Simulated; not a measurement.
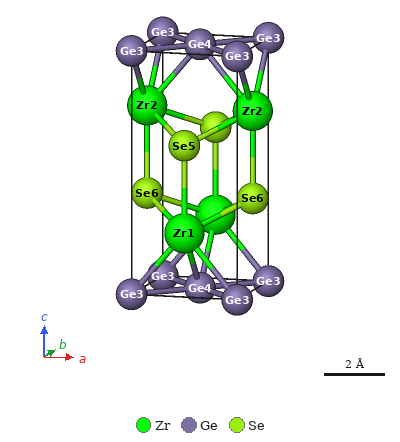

**Figure 1.** The structure as given in the input (ball-and-stick view of the cell of the calculation, seen slightly off an axis; atoms are numbered from 1 in the order of the input). Near neighbours in the crystal (not all of them lie inside the picture): Zr has 4 Ge at 2.86 Å and 5 Se at 2.79 to 2.99 Å; Ge has 4 Ge at 2.62 Å and 4 Zr at 2.86 Å; Se has 5 Zr at 2.79 to 2.99 Å.

**Single-point calculation of ZrGeSe**

- system: ZrGeSe (P4/nmm, 6 atoms in the cell)
- method: DFT, r2SCAN, plane waves, PAW, Ueff = 2 eV on Zr d, no spin polarisation

The structure was built on a prototype by a generator; it need not be a known phase. Figures and captions count atoms from 1; the log counts them from 0 in places.

### Input
```yaml
crystal:
  lattice:
    - [3.6989248644, 0.0, 0.0]
    - [0.0, 3.6989248644, 0.0]
    - [0.0, 0.0, 8.3026622652]
  atoms:
    - { symbol: Zr, position: [0.5, 0.0, 0.2619711504] }
    - { symbol: Zr, position: [0.0, 0.5, 0.7380288496] }
    - { symbol: Ge, position: [0.0, 0.0, 0.0] }
    - { symbol: Ge, position: [0.5, 0.5, 0.0] }
    - { symbol: Se, position: [0.5, 0.0, 0.6217961136] }
    - { symbol: Se, position: [0.0, 0.5, 0.3782038864] }
basis:
  ecutwfc: 500
  ecutrho_ratio: 4
kpoints:
  mp_grid: { grid: [12, 12, 6] }
hamiltonian:
  xc: r2scan
  hubbard: { sites: [{ species: Zr, l: d, u_eff: 2.0 }], double_counting: fll }
scf:
  occupations: { method: gaussian, width: 0.05 }
  mixing: { preconditioner: resta }
output:
  forces: true
  stress: true
```

Command:
```bash
dft run input.yaml --threads 8 --pin off --max-ram 15360MiB --backend cpu --events-out ev --progress --plain --runs-dir out
```

### The program's output
```
Zr: projections on atomic orbitals take those of the free atom [Ar 3d10] 4s2 4p6 4d2 5s2, of charge +0.00 (hamiltonian.pseudopotentials.projection_atoms); the dataset's partial waves leave at most 4.4e-6 of an orbital's norm unspanned inside its sphere
Ge: projections on atomic orbitals take those of the free atom [Ar] 3d10 4s2 4p2, of charge +0.00 (hamiltonian.pseudopotentials.projection_atoms); the dataset's partial waves leave at most 1.2e-6 of an orbital's norm unspanned inside its sphere
Se: projections on atomic orbitals take those of the free atom [Ar] 3d10 4s2 4p4, of charge +0.00 (hamiltonian.pseudopotentials.projection_atoms); the dataset's partial waves leave at most 2.3e-6 of an orbital's norm unspanned inside its sphere
Engine: dft, aarch64-unknown-linux-gnu
Pseudopotentials: kind: paw
Pseudopotential: Zr, paw, valence charge 12, recommended cutoff 500 eV (meta_gga), Zr.paw
Pseudopotential: Ge, paw, valence charge 14, recommended cutoff 500 eV (meta_gga), Ge.paw
Pseudopotential: Se, paw, valence charge 16, recommended cutoff 500 eV (meta_gga), Se.paw
Functional definition: r2SCAN
  parameter k0 = 0.174
  parameter k1 = 0.065
  parameter a1 = 4.9479
  exchange = r2scan_x(k0 = k0, k1 = k1, a1 = a1)
  correlation = r2scan_c
Crystal: 6 atoms, lattice volume = 113.597 Å³
Basis set: ecut = 500 eV, 2887 PW (Γ), exchange–correlation on 108×108×256 points (64 copies of the dense FFT grid, shifted against one another)
Bands: 48, of which v1, the nominal top of the filled ones, is band 42 counted from 1 (41 counted from 0)
Symmetry: 16 space group operations
Space group: P4/nmm (ITA 129), of the structure as read, at distance tolerance 4.8e-5 Å
k-points: 112 of 864
Non-local potential: Zr, projectors of the file, l = 0: 3, l = 1: 2, l = 2: 2, l = 3: 2
Non-local potential: Ge, projectors of the file, l = 0: 2, l = 1: 2, l = 2: 3, l = 3: 1
Non-local potential: Se, projectors of the file, l = 0: 2, l = 1: 2, l = 2: 3, l = 3: 1
PAW form: soft (Blöchl's): semilocal exchange-correlation on the pseudo side does not see the compensation charge
PAW frozen core: Zr, regenerated for the run's functional (the file was generated under x = pbe(κ = 0.804, μ = 0.2195149727645171), c = pbe(β = 0.06672455060314922))
PAW frozen core: Ge, regenerated for the run's functional (the file was generated under x = pbe(κ = 0.804, μ = 0.2195149727645171), c = pbe(β = 0.06672455060314922))
PAW frozen core: Se, regenerated for the run's functional (the file was generated under x = pbe(κ = 0.804, μ = 0.2195149727645171), c = pbe(β = 0.06672455060314922))
PAW one-centre angular grid: Zr, 590 points (default); XC on 160 Gauss nodes
PAW one-centre angular grid: Ge, 590 points (default); XC on 160 Gauss nodes
PAW one-centre angular grid: Se, 590 points (default); XC on 160 Gauss nodes
Initial density: superposition of atomic densities (chi_scale 0.1, normalization cell, long waves of neutral atoms under a Hubbard term (reshape's long-wave potential 0.53 eV rms, cloud 2.95 Å wide))
Initial wavefunctions: pseudopotential atomic-orbital guess
Functional: x = r2scan, c = r2scan; τ floored in thin density (d = 2e-4 eV/Å³)
SCF iter   1: F=—  HF=-27958.826222 eV  |F-HF|=—  |Δ(HF+E_count)|=         —  Δρ=6.46e-2  dr2=2.96e1  dr2_τ=1.51e-1  ethr=3.10e-3  ⟨swp⟩=6.5  Hψ=20408  notcnv=0
preconditioner: resta → none: no Penn estimate of ε∞ (the spectrum reads as a metal's), so the residual is mixed unfiltered; type scf.mixing.eps_inf to filter at a value of your own  [metal: Δε(μ)=0.020 eV  Ē_g=7.455 eV  σ=0.050 eV  W_gap=0.22  ℏωp=18.4 eV]
SCF iter   2: F=—  HF=-27972.637049 eV  |F-HF|=—  |Δ(HF+E_count)|=    1.38e1  Δρ=1.01e-1  dr2=1.35e2  dr2_τ=6.59e-1  ethr=3.10e-3  ⟨swp⟩=7.3  Hψ=19180  notcnv=0  defer=160  recentre
SCF iter   3: F=—  HF=-27955.201975 eV  |F-HF|=—  |Δ(HF+E_count)|=    1.74e1  Δρ=2.86e-2  dr2=2.14e0  dr2_τ=5.63e-2  ethr=3.10e-3  ⟨swp⟩=6.3  Hψ=17407  notcnv=0  defer=126
SCF iter   4: F=—  HF=-27954.971729 eV  |F-HF|=—  |Δ(HF+E_count)|=   2.30e-1  Δρ=1.98e-2  dr2=2.67e-1  dr2_τ=8.09e-3  ethr=2.55e-3  ⟨swp⟩=2.8  Hψ=7699  notcnv=0  defer=158
SCF iter   5: F=—  HF=-27955.082877 eV  |F-HF|=—  |Δ(HF+E_count)|=   1.11e-1  Δρ=7.49e-3  dr2=2.26e-1  dr2_τ=4.96e-3  ethr=3.18e-4  ⟨swp⟩=4.5  Hψ=11243  notcnv=0  defer=175
SCF iter   6: F=—  HF=-27955.047772 eV  |F-HF|=—  |Δ(HF+E_count)|=   3.51e-2  Δρ=3.53e-3  dr2=3.65e-2  dr2_τ=4.69e-4  ethr=2.68e-4  ⟨swp⟩=2.4  Hψ=6717  notcnv=0  defer=152
SCF iter   7: F=—  HF=-27955.041784 eV  |F-HF|=—  |Δ(HF+E_count)|=   5.99e-3  Δρ=1.28e-3  dr2=3.14e-3  dr2_τ=7.62e-5  ethr=4.35e-5  ⟨swp⟩=2.1  Hψ=6418  notcnv=0  defer=152
SCF iter   8: F=—  HF=-27955.041242 eV  |F-HF|=—  |Δ(HF+E_count)|=   5.42e-4  Δρ=1.51e-4  dr2=4.38e-5  dr2_τ=1.02e-6  ethr=3.74e-6  ⟨swp⟩=2.1  Hψ=6881  notcnv=0  defer=152
SCF iter   9: F=—  HF=-27955.041242 eV  |F-HF|=—  |Δ(HF+E_count)|=   4.37e-7  Δρ=2.99e-5  dr2=1.90e-6  dr2_τ=8.46e-8  ethr=5.21e-8  ⟨swp⟩=2.1  Hψ=8765  notcnv=0  defer=151
SCF iter  10: F=—  HF=-27955.041241 eV  |F-HF|=—  |Δ(HF+E_count)|=   3.93e-7  Δρ=1.08e-5  dr2=1.23e-7  dr2_τ=8.08e-9  ethr=2.26e-9  ⟨swp⟩=2.0  Hψ=9716  notcnv=0  defer=151
SCF iter  11: F=-27955.041241 eV  HF=-27955.041241 eV  |F-HF|=2.09e-9  |Δ(HF+E_count)|=   7.42e-9  Δρ=3.11e-6  dr2=9.28e-9  dr2_τ=8.10e-10  ethr=1.19e-10  ⟨swp⟩=11.7  Hψ=23427  notcnv=0
SCF 1 converged in 11 iterations: F = -27955.041241 eV  dr2 = 9.28e-9
  greatest PAW one-centre occupation: 1.000 electrons in one spin orbital (limit 2), on the Se atom at site 5 (counted from 0), in its partial waves of l = 2
```

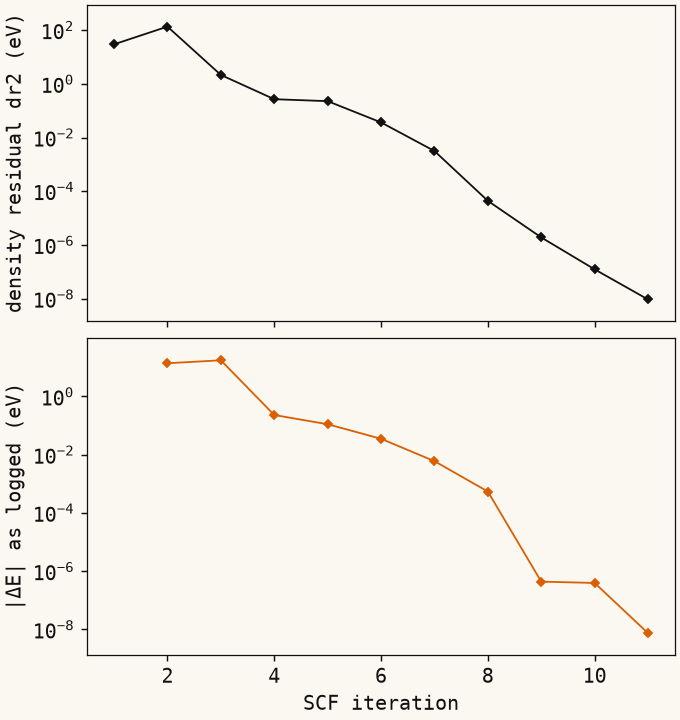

**Figure 2.** Convergence of the self-consistent field: density residual dr2 and size of the energy change against the SCF iteration. The residual comes down, with one marked jump up, by a factor of about 5, at step 2.

```
SCF converged after 11 iterations
Free energy (F): -27955.041241 eV
Harris-Foulkes:  -27955.041241 eV  (|F-HF|=2.09e-9)
Internal energy: -27955.040132 eV  (E = F + TS)
E sigma→0 (E₀):  -27955.040687 eV
Entropy (-TS):   -0.001109 eV (-0.185 meV/atom)
Fermi energy:    14.343500 eV
--- Per-component energies (eV) ---
  E_band       = -1016.631903
  E_kinetic    = 1132.309553
  E_local      = -9644.884205  (includes V_loc(G=0)·N_el)
  E_nonlocal   = -195.205476
  E_hartree    = 4409.853456
  E_xc         = -653.013531
  E_vxc        = -777.658415  (∫ρ·V_xc dr)
  E_hubbard    = 4.094761  (on-site DFT+U / exact-exchange correction)
  E_vhub       = 2.366914  (the Hubbard potential's part of the band-sum identity)
  E_paw        = -13857.959374  (= ΣΔE_a)
  E_vpaw       = -395.563897  (= ΣTr[D̂ρ^β])
  E_aug_tail   = -0.000361  (compensation charges beyond the density's cutoff)
  E_vtau       = 42.294354  (kinetic-family band-sum trace: ∫τ·v_τ [+ j·A + Jᵃ·Aᵃ] dr)
  E_ewald      = -9144.204399
  E_core_change = -6.030555  (= ΣΔE_core)
  E_smearing   = -0.001109  (= −TS)
  E_closure    = -0.000000  (closes the sum)
  Σ components = -27955.041241   (vs F -27955.041241, Δ=0.00e0)
--- Forces (eV/Å), atoms counted from 1 ---
  atom   1  Zr     0.00000000     0.00000000    -0.07820375
  atom   2  Zr     0.00000000     0.00000000     0.07820375
  atom   3  Ge     0.00000000     0.00000000    -0.00000000
  atom   4  Ge     0.00000000     0.00000000     0.00000000
  atom   5  Se     0.00000000     0.00000000    -0.04892314
  atom   6  Se     0.00000000     0.00000000     0.04892314
  max |Σ_I F_I| component: 0.00e0 eV/Å
--- Stress (GPa, compression-positive) ---
        4.158264       0.000000       0.000000
        0.000000       4.158264       0.000000
        0.000000       0.000000       3.327624
  P = ⅓ Tr σ = 3.8814 GPa (38.814 kbar)
Occupation matrices written to [file]
```

### Key numbers

| quantity | value |
| --- | --- |
| outcome | converged |
| space group (tolerance 0.01 Å) | P4/nmm (129) |
| electrons treated | 84 |
| free energy | −27955.0412 eV |
| Fermi energy | 14.344 eV |
| pressure | 3.88 GPa |
| largest force (length of the vector) | 0.078 eV/Å |
| hardware | 8 threads of Arm Neoverse V1, 24 GiB of memory available, shared host |
| wall time | 18 s (CPU time 2.3 min) |
| peak memory | 1.7 GiB |

### Notes

Settings chosen away from the usual ones: hamiltonian.hubbard = {"sites": [{"species": "Zr", "l": "d", "u_eff": 2.0}], "double_counting": "fll"}, scf.mixing.preconditioner = "resta", kpoints.mp_grid.grid = [12, 12, 6].
